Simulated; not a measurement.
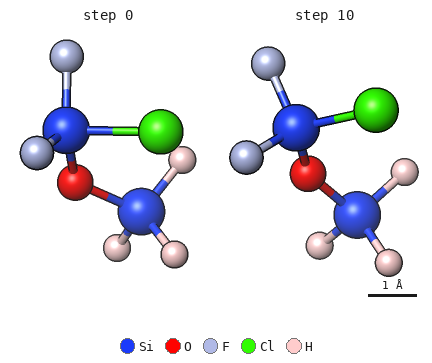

The structure of Si$_{2}$H$_{3}$OClF$_{2}$ before (left) and after (right) a relaxation, at one scale.

The picture is a ball-and-stick view, seen from a free direction.

Computed with RKS PBE0-D4/def2-TZVP.

The input:
```yaml
crystal:
  periodic: [false, false, false]
  atoms:
    - {symbol: Si, position_ang: [-0.218071, -0.262836, 1.162906]}
    - {symbol: O, position_ang: [0.139541, -0.348791, -0.456715]}
    - {symbol: Si, position_ang: [0.710963, -1.639610, -1.373068]}
    - {symbol: F, position_ang: [0.952559, 0.061015, 2.207849]}
    - {symbol: F, position_ang: [-1.740926, -0.063130, 1.606839]}
    - {symbol: Cl, position_ang: [-0.187346, -2.348827, 1.519929]}
    - {symbol: H, position_ang: [1.950237, -2.185876, -0.782016]}
    - {symbol: H, position_ang: [-0.328510, -2.672751, -1.555474]}
    - {symbol: H, position_ang: [1.014243, -1.002673, -2.679463]}
basis:
  gaussian: {orbitals: def2-TZVP}
hamiltonian: {xc: pbe0, dispersion: d4}
relax: {f_tol: 0.005, max_steps: 200}
```

Run as
```bash
dft run in.yaml --threads 4 --pin off --events-out ev --progress --plain --max-ram 66560MiB --backend cuda --devices 0, --max-vram 37GiB
```

Summarise the run.

Answer. The energy falls by 30.1 kcal/mol in 10 geometry steps. The largest force component goes from 4.9 to 0.0028 eV/Å. The atom that moves furthest after the best rigid fit is Cl6 (0.68 Å). By element the largest moves are Cl 0.68 Å, O 0.42 Å, H 0.36 Å, F 0.34 Å, Si 0.34 Å. Among the contacts that change: Si3–Cl6 3.111 → 3.907 Å, Si1–Cl6 2.117 → 2.018 Å, Si1–O2 1.661 → 1.591 Å, O2–Si3 1.683 → 1.649 Å. Bond angles that change, for instance: Si1–O2–Si3 130.1° → 149.5°, O2–Si1–Cl6 96.3° → 112.0°, F4–Si1–Cl6 94.5° → 108.8°. The run took about 20 s of wall time on a shared GPU.

Hardware used: one NVIDIA H100 GPU, with 4 threads of AMD EPYC 7R13. The host and GPU were shared with other jobs. The program was a development build.
